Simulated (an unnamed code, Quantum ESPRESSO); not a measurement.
# Mode couplings of AlAu in the L11 ordering in a second program, part 4 of 6

Each step names its level of theory.

So far, highest frequency, solved or plainly interpolated (cm⁻¹): step 4 (phonons and couplings with ph.x: Methfessel–Paxton smearing …) 304. The relaxed cell has a = 3.162, c = 12.045 Å (conventional setting).

The structure was built from a prototype and need not be the compound's stable phase.

## Step 6: Second program, linear response: Methfessel–Paxton smearing of 0.2 eV

Level of this step: DFT PBE, scalar-relativistic, plane waves, GBRV ultrasoft pseudopotentials (Quantum ESPRESSO).

ph.x gives each mode's frequency and linewidth; λ of a mode follows from Gaussian double-delta sums over the k mesh, here at four widths.

The input, ph.in:

```
phonons and couplings
&inputph
   prefix = 'x'
   outdir = './tmp'
   tr2_ph = 1.0d-15
   fildyn = 'x.dyn'
   fildvscf = 'dvscf'
   ldisp = .true.
   nq1 = 2
   nq2 = 2
   nq3 = 2
   electron_phonon = 'simple'
   el_ph_ngauss = 0
   el_ph_sigma = 0.00734986
   el_ph_nsigma = 4
   alpha_mix(1) = 0.5
   amass(1) = 26.9815
   amass(2) = 196.9666
/
```

Run with:

```
$ OMP_NUM_THREADS=1 mpirun -n 4 ph.x -nk 4 -in ph.in > ph.x.log
```

The log of the run:

```text
[banner, memory and clock lines left out]
Program PHONON v.7.5

     ./tmp/x.save/

     IMPORTANT: XC functional enforced from input :
     Exchange-correlation= PBE
                           (   1   4   3   4   0   0   0)
     Any further DFT definition will be discarded
     Please, verify this is what you really want

     G-vector sticks info

     Check: negative core charge=   -0.000002
     Reading collected, re-writing distributed wavefunctions in ./tmp/

     Dynamical matrices for ( 2, 2, 2)  uniform grid of q-points
     (   4 q-points):
       N         xq(1)         xq(2)         xq(3)
       1   0.000000000   0.000000000   0.000000000
       2   0.223035041   0.223035041  -0.763191089
       3   0.446070081  -0.540156048  -0.540156048
       4  -0.317121007  -0.317121007  -0.317121007

     Number and degeneracy of irreps per q-point
       N         xq(1)         xq(2)         xq(3)   N irreps
       1   0.000000000   0.000000000   0.000000000       4
        1   1   2   2
       2   0.223035041   0.223035041  -0.763191089       6
     No degeneracy
       3   0.446070081  -0.540156048  -0.540156048       6
     No degeneracy
       4  -0.317121007  -0.317121007  -0.317121007       4
        1   2   1   2

     Saving dvscf to file. Distribute only q points, not irreducible representations.

     Calculation of q =    0.0000000   0.0000000   0.0000000

     phonons and couplings

     bravais-lattice index     =            0
     lattice parameter (alat)  =       8.3350  a.u.
     unit-cell volume          =     234.6637 (a.u.)^3
     number of atoms/cell      =            2
     number of atomic types    =            2
     kinetic-energy cut-off    =      30.0000  Ry
     charge density cut-off    =     240.0000  Ry
     convergence threshold     =      1.0E-15
     beta                      =       0.5000
     number of iterations used =            4
     Exchange-correlation= PBE
                           (   1   4   3   4   0   0   0)

     celldm(1)=    8.33498  celldm(2)=    0.00000  celldm(3)=    0.00000
     celldm(4)=    0.00000  celldm(5)=    0.00000  celldm(6)=    0.00000

     crystal axes: (cart. coord. in units of alat)
               a(1) = (  0.8636  0.3566  0.3566 )
               a(2) = (  0.3566  0.8636  0.3566 )
               a(3) = (  0.3566  0.3566  0.8636 )

     reciprocal axes: (cart. coord. in units 2 pi/alat)
               b(1) = (  1.5264 -0.4461 -0.4461 )
               b(2) = ( -0.4461  1.5264 -0.4461 )
               b(3) = ( -0.4461 -0.4461  1.5264 )

     Atoms inside the unit cell:

     Cartesian axes

     site n.  atom      mass           positions (alat units)
        1  Al     26.9815   tau(    1) = (    0.00000    0.00000    0.00000  )
        2  Au    196.9666   tau(    2) = (    0.78834    0.78834    0.78834  )

     Computing dynamical matrix for
                    q = (   0.0000000   0.0000000   0.0000000 )

     13 Sym.Ops. (with q -> -q+G )

     G cutoff =  422.3386  (  14743 G-vectors)     FFT grid: ( 45, 45, 45)
     G cutoff =  211.1693  (   5217 G-vectors)  smooth grid: ( 30, 30, 30)

     number of k points=    65  Methfessel-Paxton smearing, width (Ry)=  0.0147

     PseudoPot. # 1 for Al read from file:
     ./pseudo/Al.upf
     Pseudo is Ultrasoft + core correction, Zval =  3.0
     Using radial grid of  893 points,  3 beta functions with:
                l(1) =   0
                l(2) =   1
                l(3) =   2
     Q(r) pseudized with  8 coefficients,  rinner =    0.900   0.900   0.900
                                                       0.900   0.900

     PseudoPot. # 2 for Au read from file:
     ./pseudo/Au.upf
     Pseudo is Ultrasoft + core correction, Zval = 11.0
     Using radial grid of  985 points,  7 beta functions with:
                l(1) =   0
                l(2) =   0
                l(3) =   1
                l(4) =   1
                l(5) =   2
                l(6) =   2
                l(7) =   3
     Q(r) pseudized with  6 coefficients,  rinner =    1.900   1.900   1.900
                                                       1.900   1.900   1.900
                                                       1.900

     Mode symmetry, D_3d (-3m)  point group:

     Atomic displacements:
     There are    4 irreducible representations

     Representation     1      1 modes -  To be done

     Representation     2      1 modes -  To be done

     Representation     3      2 modes -  To be done

     Representation     4      2 modes -  To be done

     Alpha used in Ewald sum =   2.4000

     Representation #   1 mode #   1

     Self-consistent Calculation

     Pert. #  1: Fermi energy shift (Ry) =     0.0000E+00     0.0000E+00

      thresh= 1.000E-02 alpha_mix =  0.500 |ddv_scf|^2 =  7.042E-07

     Pert. #  1: Fermi energy shift (Ry) =     0.0000E+00     0.0000E+00

      thresh= 8.391E-05 alpha_mix =  0.500 |ddv_scf|^2 =  1.365E-07

     Pert. #  1: Fermi energy shift (Ry) =     0.0000E+00     0.0000E+00

      thresh= 3.694E-05 alpha_mix =  0.500 |ddv_scf|^2 =  9.858E-09

     Pert. #  1: Fermi energy shift (Ry) =     0.0000E+00     0.0000E+00

      thresh= 9.929E-06 alpha_mix =  0.500 |ddv_scf|^2 =  3.365E-11

     Pert. #  1: Fermi energy shift (Ry) =     0.0000E+00     0.0000E+00

      thresh= 5.801E-07 alpha_mix =  0.500 |ddv_scf|^2 =  1.447E-12

     Pert. #  1: Fermi energy shift (Ry) =     0.0000E+00     0.0000E+00

      thresh= 1.203E-07 alpha_mix =  0.500 |ddv_scf|^2 =  4.714E-14

     Pert. #  1: Fermi energy shift (Ry) =     0.0000E+00     0.0000E+00

      thresh= 2.171E-08 alpha_mix =  0.500 |ddv_scf|^2 =  8.119E-16

     End of self-consistent calculation

     Convergence has been achieved

     Representation #   2 mode #   2

     Self-consistent Calculation

     Pert. #  1: Fermi energy shift (Ry) =    -6.8932E-26     5.0154E-37

      thresh= 1.000E-02 alpha_mix =  0.500 |ddv_scf|^2 =  3.374E-05

     Pert. #  1: Fermi energy shift (Ry) =     5.5145E-25     1.2539E-37

      thresh= 5.809E-04 alpha_mix =  0.500 |ddv_scf|^2 =  6.122E-06

     Pert. #  1: Fermi energy shift (Ry) =     0.0000E+00    -3.1347E-38

      thresh= 2.474E-04 alpha_mix =  0.500 |ddv_scf|^2 =  1.010E-08

     Pert. #  1: Fermi energy shift (Ry) =     6.8932E-26    -2.4489E-40

      thresh= 1.005E-05 alpha_mix =  0.500 |ddv_scf|^2 =  5.999E-10

     Pert. #  1: Fermi energy shift (Ry) =     0.0000E+00     1.2245E-40

      thresh= 2.449E-06 alpha_mix =  0.500 |ddv_scf|^2 =  1.893E-11

     Pert. #  1: Fermi energy shift (Ry) =     3.4466E-26    -3.0612E-41

      thresh= 4.350E-07 alpha_mix =  0.500 |ddv_scf|^2 =  1.504E-12

[...]
Pseudo is Ultrasoft + core correction, Zval = 11.0
     Using radial grid of  985 points,  7 beta functions with:
[...]
Q(r) pseudized with  6 coefficients,  rinner =    1.900   1.900   1.900
                                                       1.900   1.900   1.900
                                                       1.900

     atomic species   valence    mass     pseudopotential
     Al                3.00    26.98150     Al( 1.00)
     Au               11.00   196.96660     Au( 1.00)

     12 Sym. Ops., with inversion, found

   Cartesian axes

     site n.     atom                  positions (alat units)
         1        Al     tau(   1) = (   0.0000000   0.0000000   0.0000000  )
         2        Au     tau(   2) = (   0.7883426   0.7883426   0.7883426  )

     number of k points=   130  Methfessel-Paxton smearing, width (Ry)=  0.0147

     Number of k-points >= 100: set verbosity='high' to print them.

     Dense  grid:    14743 G-vectors     FFT dimensions: (  45,  45,  45)

     Smooth grid:     5217 G-vectors     FFT dimensions: (  30,  30,  30)

     Check: negative core charge=   -0.000002

     The potential is recalculated from file :
     ./tmp/_ph0/x.q_4/x.save/charge-density

     Starting wfcs are   13 atomic +    3 random wfcs

     Band Structure Calculation
     Davidson diagonalization with overlap

     ethr =  7.14E-11,  avg # of iterations = 18.9

     End of band structure calculation

     Number of k-points >= 100: set verbosity='high' to print the bands.

     the Fermi energy is    11.4394 ev

     Writing config to output data dir ./tmp/_ph0/x.q_4/x.save/ :
     XML data file

     phonons and couplings

     bravais-lattice index     =            0
     lattice parameter (alat)  =       8.3350  a.u.
     unit-cell volume          =     234.6637 (a.u.)^3
     number of atoms/cell      =            2
     number of atomic types    =            2
     kinetic-energy cut-off    =      30.0000  Ry
     charge density cut-off    =     240.0000  Ry
     convergence threshold     =      1.0E-15
     beta                      =       0.5000
     number of iterations used =            4
     Exchange-correlation= PBE
                           (   1   4   3   4   0   0   0)

     celldm(1)=    8.33498  celldm(2)=    0.00000  celldm(3)=    0.00000
     celldm(4)=    0.00000  celldm(5)=    0.00000  celldm(6)=    0.00000

     crystal axes: (cart. coord. in units of alat)
               a(1) = (  0.8636  0.3566  0.3566 )
               a(2) = (  0.3566  0.8636  0.3566 )
               a(3) = (  0.3566  0.3566  0.8636 )

     reciprocal axes: (cart. coord. in units 2 pi/alat)
               b(1) = (  1.5264 -0.4461 -0.4461 )
               b(2) = ( -0.4461  1.5264 -0.4461 )
               b(3) = ( -0.4461 -0.4461  1.5264 )

     Atoms inside the unit cell:

     Cartesian axes

     site n.  atom      mass           positions (alat units)
        1  Al     26.9815   tau(    1) = (    0.00000    0.00000    0.00000  )
        2  Au    196.9666   tau(    2) = (    0.78834    0.78834    0.78834  )

     Computing dynamical matrix for
                    q = (  -0.3171210  -0.3171210  -0.3171210 )

     13 Sym.Ops. (with q -> -q+G )

     G cutoff =  422.3386  (  14743 G-vectors)     FFT grid: ( 45, 45, 45)
     G cutoff =  211.1693  (   5217 G-vectors)  smooth grid: ( 30, 30, 30)

     number of k points=   130  Methfessel-Paxton smearing, width (Ry)=  0.0147

     PseudoPot. # 1 for Al read from file:
     ./pseudo/Al.upf
     Pseudo is Ultrasoft + core correction, Zval =  3.0
     Using radial grid of  893 points,  3 beta functions with:
[...]
l(3) =   2
     Q(r) pseudized with  8 coefficients,  rinner =    0.900   0.900   0.900
                                                       0.900   0.900

     PseudoPot. # 2 for Au read from file:
     ./pseudo/Au.upf
     Pseudo is Ultrasoft + core correction, Zval = 11.0
     Using radial grid of  985 points,  7 beta functions with:
                l(1) =   0
                l(2) =   0
                l(3) =   1
                l(4) =   1
                l(5) =   2
                l(6) =   2
                l(7) =   3
     Q(r) pseudized with  6 coefficients,  rinner =    1.900   1.900   1.900
                                                       1.900   1.900   1.900
                                                       1.900

     Mode symmetry, D_3d (-3m)  point group:

     Atomic displacements:
     There are    4 irreducible representations

     Representation     1      1 modes -  To be done

     Representation     2      2 modes -  To be done

     Representation     3      1 modes -  To be done

     Representation     4      2 modes -  To be done

     Alpha used in Ewald sum =   2.4000

     Representation #   1 mode #   1

     Self-consistent Calculation

[...]
End of self-consistent calculation

     Convergence has been achieved

     Representation #   2 modes #   2   3

     Self-consistent Calculation

[...]
End of self-consistent calculation

     Convergence has been achieved

     Representation #   3 mode #   4

     Self-consistent Calculation

[...]
thresh= 2.421E-08 alpha_mix =  0.500 |ddv_scf|^2 =  3.648E-15

      thresh= 6.040E-09 alpha_mix =  0.500 |ddv_scf|^2 =  5.978E-17

     End of self-consistent calculation

     Convergence has been achieved

     Representation #   4 modes #   5   6

     Self-consistent Calculation

      thresh= 1.000E-02 alpha_mix =  0.500 |ddv_scf|^2 =  2.446E-08

      thresh= 1.564E-05 alpha_mix =  0.500 |ddv_scf|^2 =  5.611E-09

      thresh= 7.491E-06 alpha_mix =  0.500 |ddv_scf|^2 =  1.173E-11

      thresh= 3.425E-07 alpha_mix =  0.500 |ddv_scf|^2 =  2.196E-13

      thresh= 4.686E-08 alpha_mix =  0.500 |ddv_scf|^2 =  1.309E-14

      thresh= 1.144E-08 alpha_mix =  0.500 |ddv_scf|^2 =  2.249E-16

     End of self-consistent calculation

     Convergence has been achieved

     Number of q in the star =    1
     List of q in the star:
          1  -0.317121007  -0.317121007  -0.317121007

     Diagonalizing the dynamical matrix

     q = (   -0.317121007  -0.317121007  -0.317121007 )

 **************************************************************************
     freq (    1) =       1.780383 [THz] =      59.387178 [cm-1]
     freq (    2) =       1.780383 [THz] =      59.387178 [cm-1]
     freq (    3) =       2.766722 [THz] =      92.287907 [cm-1]
     freq (    4) =       4.507257 [THz] =     150.345915 [cm-1]
     freq (    5) =       4.507257 [THz] =     150.345915 [cm-1]
     freq (    6) =       9.124176 [THz] =     304.349737 [cm-1]
 **************************************************************************

     Mode symmetry, D_3d (-3m)  point group:

     freq (   1-   2) =         59.4  [cm-1]   --> E_g  L_3
     freq (   3-   3) =         92.3  [cm-1]   --> A_1g L_1
     freq (   4-   5) =        150.3  [cm-1]   --> E_u  L_3'
     freq (   6-   6) =        304.3  [cm-1]   --> A_2u L_2'

     Gaussian Broadening:   0.007 Ry, ngauss=   0
     DOS =  4.535991 states/spin/Ry/Unit Cell at Ef= 11.426294 eV
     double delta at Ef =457.326951
[...]
Gaussian Broadening:   0.015 Ry, ngauss=   0
     DOS =  4.872618 states/spin/Ry/Unit Cell at Ef= 11.437244 eV
     double delta at Ef =174.495734
[...]
Gaussian Broadening:   0.022 Ry, ngauss=   0
     DOS =  4.838616 states/spin/Ry/Unit Cell at Ef= 11.433852 eV
     double delta at Ef =109.332026
[...]
lambda(    5)=  0.0167   gamma=    1.57 GHz
     lambda(    6)=  0.1334   gamma=   51.32 GHz

     Gaussian Broadening:   0.029 Ry, ngauss=   0
     DOS =  4.690316 states/spin/Ry/Unit Cell at Ef= 11.434312 eV
     double delta at Ef = 80.764557
     lambda(    1)=  0.1646   gamma=    2.34 GHz
     lambda(    2)=  0.1646   gamma=    2.34 GHz
     lambda(    3)=  0.0244   gamma=    0.84 GHz
     lambda(    4)=  0.0143   gamma=    1.30 GHz
     lambda(    5)=  0.0143   gamma=    1.30 GHz
     lambda(    6)=  0.0996   gamma=   37.13 GHz
```

Numbers from this step:

```
highest frequency, solved or plainly interpolated : 304.3 cm⁻¹
omega log against width                           : 10.3, 11.11, 11.57, 12.23 meV, at widths 0.1 to 0.4 eV
```

As ph.x prints them, no sum rule imposed; at the zone centre the sum is no linewidth. Double-delta sums:

```
  q1    q2    q3  star  mode  omega (meV)  lambda_q, sigma 0.1 eV  lambda_q, sigma 0.2 eV  lambda_q, sigma 0.3 eV  lambda_q, sigma 0.4 eV  half width at sigma 0.2 (meV)
   0     0     0     1     1      -0.2014                       0                       0                       0                       0                              0
   0     0     0     1     2      -0.1794                       0                       0                       0                       0                              0
   0     0     0     1     3      -0.1794                       0                       0                       0                       0                              0
   0     0     0     1     4        17.21                       0                       0                 1.00e-4                  0.0011                              0
   0     0     0     1     5        17.21                       0                       0                 1.00e-4                  0.0011                              0
   0     0     0     1     6        28.82                       0                       0                 3.00e-4                  0.0041                              0
   0     0  -0.5     3     1        6.816                  0.1438                  0.3053                   0.248                  0.1971                        0.01596
   0     0  -0.5     3     2        8.842                  0.5016                  0.1819                  0.1168                  0.0965                        0.01601
   0     0  -0.5     3     3        12.22                  0.1782                  0.0758                  0.0698                  0.0602                        0.01274
   0     0  -0.5     3     4        19.14                  0.0566                  0.1591                   0.143                  0.1185                        0.06555
   0     0  -0.5     3     5        27.91                  0.0216                   0.052                    0.08                  0.1283                        0.04562
   0     0  -0.5     3     6        32.88                  0.0105                  0.0162                  0.0209                  0.0291                        0.01969
   0  -0.5  -0.5     3     1        6.156                  0.5292                  0.2032                  0.1698                  0.1482                       0.008644
   0  -0.5  -0.5     3     2        6.746                  0.0532                  0.0584                  0.0412                  0.0377                       0.002978
   0  -0.5  -0.5     3     3        7.717                  0.0165                  0.0256                  0.0259                  0.0294                       0.001737
   0  -0.5  -0.5     3     4        18.81                  0.3978                   0.148                  0.1103                  0.0876                        0.05893
   0  -0.5  -0.5     3     5         27.2                  0.0944                  0.1072                  0.0866                  0.0835                        0.08925
   0  -0.5  -0.5     3     6        30.72                   0.009                  0.0109                  0.0083                  0.0079                        0.01158
-0.5  -0.5  -0.5     1     1        7.363                   1.014                  0.3164                  0.1974                  0.1646                        0.01931
-0.5  -0.5  -0.5     1     2        7.363                   1.014                  0.3164                  0.1974                  0.1646                        0.01931
-0.5  -0.5  -0.5     1     3        11.44                  0.0663                  0.0252                  0.0239                  0.0244                       0.003722
-0.5  -0.5  -0.5     1     4        18.64                  0.0502                  0.0198                  0.0167                  0.0143                       0.007734
-0.5  -0.5  -0.5     1     5        18.64                  0.0502                  0.0198                  0.0167                  0.0143                       0.007734
-0.5  -0.5  -0.5     1     6        37.73                    0.46                  0.2065                  0.1334                  0.0996                         0.3308
```

Mean over the q mesh without its centre; few wavevectors enter, so none of the widths can be taken as converged. The coupling constant λ, lambda by Gaussian width:

```
Gaussian width (eV)  coupling constant λ, lambda
              0.100                         1.24
              0.200                        0.705
              0.300                        0.564
              0.400                        0.508
```

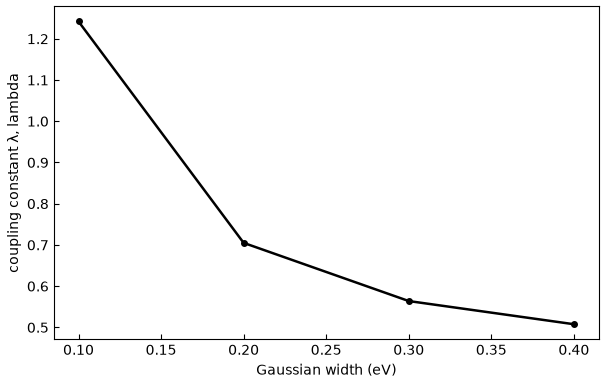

Coupling constant λ, lambda against Gaussian width.

λ runs from 1.24 at 0.1 eV to 0.508 at 0.4 eV.

[end of part 4 of 6]

[Logs are printed without paths, hosts, clocks, repeated set-up lines and the standing remarks that a program may print on its own settings, such as how far it seeks lower states.]

[Hosts, paths, dates, database ids (printed as entryN), source tags and the programs' standing remarks are cut or masked in the printed files.]
